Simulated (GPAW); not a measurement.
Property calculation of SnH4S

System: SnH4S (Sn(SH)H3), SMILES [H][Sn]([H])([H])[SH].
Method: PBE/real-space grid, RKS, scalar-relativistic datasets (GPAW 26.7.0).

The geometry comes from this level: GFN2-xTB.

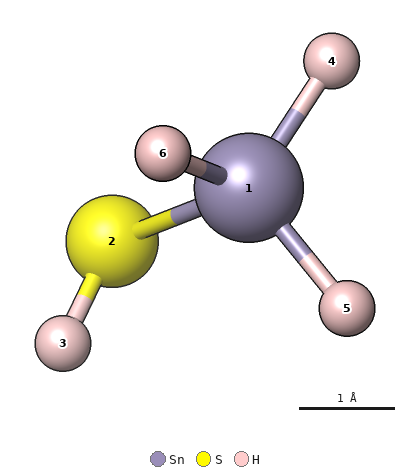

Figure 1. The input geometry (ball-and-stick view, seen at a tilt; atoms are numbered from 1 in the order of the input). Sticks mark near contacts. Bond lengths as drawn: H–S 1.32 Å, H–Sn 1.66 to 1.68 Å and S–Sn 2.39 Å.

**Input (h4ssn.py)**
```python
import numpy as np
from ase.io import read
from ase.units import Debye
from gpaw import GPAW

# Set up the molecule
atoms = read('h4ssn.sdf')
atoms.center(vacuum=4.5)

# GPAW settings
calc = GPAW(mode='fd', h=0.18, xc='PBE', maxiter=150, txt='-')
atoms.calc = calc

energy = atoms.get_potential_energy()
print(f'Energy                  {energy:.5f} eV')
forces = atoms.get_forces()
print('Forces (eV/Ang)')
for symbol, f in zip(atoms.symbols, forces):
    print(f'{symbol:2} {f[0]:9.4f} {f[1]:9.4f} {f[2]:9.4f}')
dipole = atoms.get_dipole_moment() / Debye
print(f'Dipole: {np.linalg.norm(dipole):.3f} D')
homo, lumo = calc.get_homo_lumo()
print(f'HOMO                    {homo:.3f} eV')
print(f'LUMO = {lumo:.3f} eV')
print(f'Gap: {lumo - homo:.3f} eV')
```

**File h4ssn.sdf**
```

     RDKit          3D

  6  5  0  0  0  0  0  0  0  0999 V2000
    0.2003   -0.0125   -0.5476 Sn  0  0  0  0  0  4  0  0  0  0  0  0
    0.2536    0.0086    1.8407 S   0  0  0  0  0  0  0  0  0  0  0  0
   -1.0594    0.0655    1.9981 H   0  0  0  0  0  0  0  0  0  0  0  0
    1.7816   -0.0136   -1.0622 H   0  0  0  0  0  0  0  0  0  0  0  0
   -0.5936    1.3406   -1.1299 H   0  0  0  0  0  0  0  0  0  0  0  0
   -0.5825   -1.3885   -1.0992 H   0  0  0  0  0  0  0  0  0  0  0  0
  2  1  1  0
  3  2  1  0
  4  1  1  0
  5  1  1  0
  6  1  1  0
M  END
$$$$
```

Launched with:
```bash
python3 h4ssn.py
```

**The program's output**
```
__  _  _
 | _ |_)|_||  |
 |__||  | ||/\| - 26.7.0

units:  Angstrom and eV
cores:  1
OpenMP: False

Versions:
  Python: 3.12.14
  ASE:    3.29.0
  Numpy:  2.5.5
  Scipy:  1.18.1
  Libxc:  7.0.0

        _gpaw.cpython-312-x86_64-linux-gnu.so

Input parameters:
  mode=FD(),
  h=0.18,
  maxiter=150,
  xc=XC(name='PBE')

Diagonalizing LCAO Hamiltonian
Converting LCAO to fd mode
        .----------------------------.
       /|                            |
      / |                            |
     /  |                            |
    /   |                            |
   /    |                            |
  /     |                            |
 *      |                            |
 |      |                            |
 |      |       H  S                 |
 |      |                            |
 |      |                            |
 |      |        H Sn                |
 |      |             H              |
 |      |       H                    |
 |      .----------------------------.
 |     /                            /
 |    /                            /
 |   /                            /
 |  /                            /
 | /                            /
 |/                            /
 *----------------------------*

Atoms  # Å, Bohr magnetons
|   | symbol |        x |        y |        z |    initial magnetic moments |
|---|--------|----------|----------|----------|-----------------------------|
| 0 |     Sn | 5.759700 | 5.876000 | 5.082300 | ( 0.0000,  0.0000,  0.0000) |
| 1 |      S | 5.813000 | 5.897100 | 7.470600 | ( 0.0000,  0.0000,  0.0000) |
| 2 |      H | 4.500000 | 5.954000 | 7.628000 | ( 0.0000,  0.0000,  0.0000) |
| 3 |      H | 7.341000 | 5.874900 | 4.567700 | ( 0.0000,  0.0000,  0.0000) |
| 4 |      H | 4.965800 | 7.229100 | 4.500000 | ( 0.0000,  0.0000,  0.0000) |
| 5 |      H | 4.976900 | 4.500000 | 4.530700 | ( 0.0000,  0.0000,  0.0000) |

Unit cell  # Å
| periodic |         x |         y |         z |   lengths |    angles |
|----------|-----------|-----------|-----------|-----------|-----------|
|       no | 11.841000 |  0.000000 |  0.000000 | 11.841000 | 90.000000 |
|       no |  0.000000 | 11.729100 |  0.000000 | 11.729100 | 90.000000 |
|       no |  0.000000 |  0.000000 | 12.128000 | 12.128000 | 90.000000 |

Number of symmetries: 1
Symmetry operations  # r_c * U_cc + t_c -> r_c
|   | kind |            matrix            |
|---|------|------------------------------|
| 0 |  E   |  1, 0, 0,  0, 1, 0,  0, 0, 1 |

BZ-sampling:
  Number of BZ points: 1
  Number of IBZ points: 1

  Monkhorst-Pack size: [1, 1, 1]
  Monkhorst-Pack shift: [0, 0, 0]

K-points  # in reciprocal-cell coordinates
|   |                                coordinates |     weight |
|---|--------------------------------------------|------------|
| 0 | (  0.00000000,   0.00000000,   0.00000000) | 1.00000000 |

Uniform wave function grid shape: (np.int64(63), np.int64(63), np.int64(67))
Spin-components: 1 (collinear spins)
Bands:           17
Projectors:      23
Spin-degeneracy: 2
Datatype:        float64

  Storage: CPU
  Wave functions: 36_165_528 bytes (36_165_528 per core)

Parallelization:
  kpt:    1
  domain: 1
  band:   1

Density:
  Valence electrons: 24.0
  Components: 1
  Grid points: [64 64 68]
  Charge: 0.0  # |e|

Potential:
  Grid points: [64 64 68]

species:
  Sn:
    name:    Tin
    Z:       50.0
    valence: 14
    core:    36
    charge:  0.0  # [|e|]
    file:    Sn.PBE.gz
    compensation charges:
      type: gauss
      rc: 0.38  # [Å]
      lmax: 2
    cutoffs:
      filter: 2.23  # [Å]
      core: 2.35  # [Å]
    projectors
    | kind |    occ | energy [eV] | rcut [Å] |
    |------|--------|-------------|----------|
    |   5s |  2.000 |     -10.538 |    1.201 |
    |   5p |  2.000 |      -3.696 |    1.270 |
    |   4d | 10.000 |     -25.845 |    1.185 |
    |    s |        |      16.674 |    1.201 |
    |    p |        |      23.515 |    1.270 |
    |    d |        |       1.367 |    1.185 |

    Using partial waves for Sn as LCAO basis

  S:
    name:    Sulfur
    Z:       16.0
    valence: 6
    core:    10
    charge:  0.0  # [|e|]
    file:    S.PBE.gz
    compensation charges:
      type: gauss
      rc: 0.24  # [Å]
      lmax: 2
    cutoffs:
      filter: 1.77  # [Å]
      core: 1.66  # [Å]
    projectors
    | kind |    occ | energy [eV] | rcut [Å] |
    |------|--------|-------------|----------|
    |   3s |  2.000 |     -17.254 |    0.974 |
    |   3p |  4.000 |      -7.008 |    0.979 |
    |    s |        |       9.957 |    0.974 |
    |    p |        |      20.203 |    0.979 |
    |    d |        |       0.000 |    0.900 |

    Using partial waves for S as LCAO basis

  H:
    name:    Hydrogen
    Z:       1.0
    valence: 1
    core:    0
    charge:  0.0  # [|e|]
    file:    H.PBE.gz
    compensation charges:
      type: gauss
      rc: 0.15  # [Å]
      lmax: 2
    cutoffs:
      filter: 0.85  # [Å]
      core: 0.53  # [Å]
    projectors
    | kind |    occ | energy [eV] | rcut [Å] |
    |------|--------|-------------|----------|
    |   1s |  1.000 |      -6.494 |    0.476 |
    |    s |        |      20.717 |    0.476 |
    |    p |        |       0.000 |    0.476 |

    Using partial waves for H as LCAO basis

Reference energy: -178918.273854  # eV

eigensolver:
  PPCG
  Converge bands: occupied
  niter=2

density mixing:
  MSR1-Mixer
  Pratt-step length: 0.05
  Maximum mixing coefficient: 0.75
  Old densities: 10
  SVD Regularization: 0.005
  Good broyden scale: 1.0
  Trust region scale: 1.0
  Backstep threshold: 4.0
  History deletion threshold: 6.0
  Fourier metric: weight=20.0, sigma=0.015

occupation numbers:
  # Zero width

FastPoissonSolver using
    Stencil: 6*3+1=19 point O(h^6) finite-difference Laplacian
    FFT axes: []
    FST axes: [np.int64(0), np.int64(1), np.int64(2)]

xc functional:
  name: PBE with 2 nearest neighbor stencil
interpolation: tri-quintic # 5. degree polynomial

Initialization done in: 2.936 s

convergence criteria:
- Maximum [total energy] change in last 3 cyles: 0.0005 eV / valence electron
- Maximum integral of absolute [dens]ity change: 0.0001 electrons / valence electron
- Maximum integral of absolute [eigenst]ate change: 4e-08 eV^2 / valence electron
maximum number of iterations: 150

SCF iterations
|iter     |     time |      energy | eigst |  dens |
|---------|----------|-------------|-------|-------|
|iter:   1| 00:00:05 |  -22.084590 | +0.84 |       |
|iter:   2| 00:00:07 |  -22.003293 | -0.32 | -0.89 |
|iter:   3| 00:00:08 |  -21.106055 | +0.01 | -0.92 |
|iter:   4| 00:00:10 |  -20.948379 | -0.18 | -1.42 |
|iter:   5| 00:00:12 |  -20.950109 | -1.24 | -1.83 |
|iter:   6| 00:00:13 |  -20.953074c| -1.86 | -2.17 |
|iter:   7| 00:00:15 |  -20.953537c| -2.71 | -2.60 |
|iter:   8| 00:00:17 |  -20.953606c| -3.49 | -3.12 |
|iter:   9| 00:00:19 |  -20.953612c| -4.30 | -3.79 |
|iter:  10| 00:00:20 |  -20.953614c| -4.94 | -4.22c|
|iter:  11| 00:00:22 |  -20.953614c| -5.51 | -4.67c|
|iter:  12| 00:00:24 |  -20.953614c| -6.03 | -5.05c|
|iter:  13| 00:00:26 |  -20.953614c| -6.47 | -5.35c|
|iter:  14| 00:00:27 |  -20.953614c| -7.09 | -5.67c|
|iter:  15| 00:00:29 |  -20.953614c| -7.53c| -5.97c|

Converged in 15 steps
SCF loop duration: 25.159 s (1.677 s/step)
Energy contributions relative to reference atoms: (reference = -178918.273854)

Energy contributions:
  Kinetic:          29.493033
  Coulomb:         -31.486313
  Zero:              0.100399
  External:          0.000000
  Xc:              -19.060734
  Entropy:           0.000000
  Spinorbit:         0.000000
  ----------------------------
  Free energy:     -20.953614
  Extrapolated:    -20.953614

dipole moment: (-0.131983, 0.006076, -0.240702)  # |e|*Ang

Fermi level: -3.794
Eigenvalues  # (at kpt = [0.000, 0.000, 0.000])
| band index |      eig [eV] | occ [0-2] |
|------------|---------------|-----------|
|          0 |       -26.082 |     2.000 |
|        ... |               |           |
|          4 |       -25.907 |     2.000 |
|          5 |       -18.011 |     2.000 |
|          6 |       -13.005 |     2.000 |
|          7 |       -10.037 |     2.000 |
|          8 |        -8.331 |     2.000 |
|          9 |        -8.242 |     2.000 |
|         10 |        -7.696 |     2.000 |
|         11 |        -6.119 |     2.000 |
|         12 |        -1.469 |     0.000 |
|         13 |        -0.909 |     0.000 |
|         14 |        -0.111 |     0.000 |
|         15 |        -0.053 |     0.000 |
|         16 |         0.001 |     0.000 |

Gap: 4.650 eV
Transition (v -> c):
  (s=0, k=0, n=11, [0.00, 0.00, 0.00]) -> (s=0, k=0, n=12, [0.00, 0.00, 0.00])
No difference between direct/indirect transitions
vacuum-level: 0.000  # V
Energy                  -20.95361 eV

Forces  # eV/Ang
|        x |        y |        z |
|----------|----------|----------|
| -0.20946 | -0.03163 |  0.00833 |  # Sn   0
|  0.89251 | -0.00440 |  0.43752 |  # S    1
| -0.79284 |  0.02935 |  0.02015 |  # H    2
|  0.75723 |  0.00273 | -0.13196 |  # H    3
| -0.32123 |  0.55594 | -0.17266 |  # H    4
| -0.30470 | -0.52565 | -0.16173 |  # H    5

Force computation time: 0.087  # s
Forces (eV/Ang)
Sn   -0.2095   -0.0316    0.0083
S     0.8925   -0.0044    0.4375
H    -0.7928    0.0293    0.0201
H     0.7572    0.0027   -0.1320
H    -0.3212    0.5559   -0.1727
H    -0.3047   -0.5256   -0.1617
Dipole: 1.319 D
HOMO                    -6.119 eV
LUMO = -1.469 eV
Gap: 4.650 eV
```

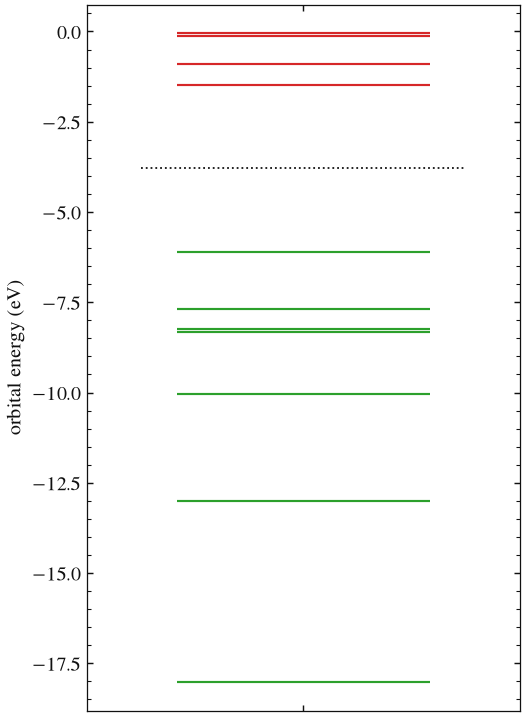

Figure 2. Orbital energies near the frontier; the dotted line parts filled from empty levels, and levels within 0.02 eV of each other stand side by side. Highest filled −6.12 eV, lowest empty −1.47 eV, 4.65 eV apart.

**Summary**

```json
{"quantity": "outcome", "value": "converged"}
{"quantity": "energy relative to the program's reference atoms", "value": "−20.9536 eV"}
{"quantity": "largest force", "value": "0.994 eV/Å"}
{"quantity": "HOMO", "value": "−6.12 eV"}
{"quantity": "LUMO", "value": "−1.47 eV"}
{"quantity": "dipole moment", "value": "1.32 D"}
{"quantity": "hardware", "value": "1 thread of Intel Xeon (Sapphire Rapids), 64 GiB of memory available, shared host"}
{"quantity": "wall time", "value": "29 s"}
{"quantity": "peak memory", "value": "0.76 GiB"}
```
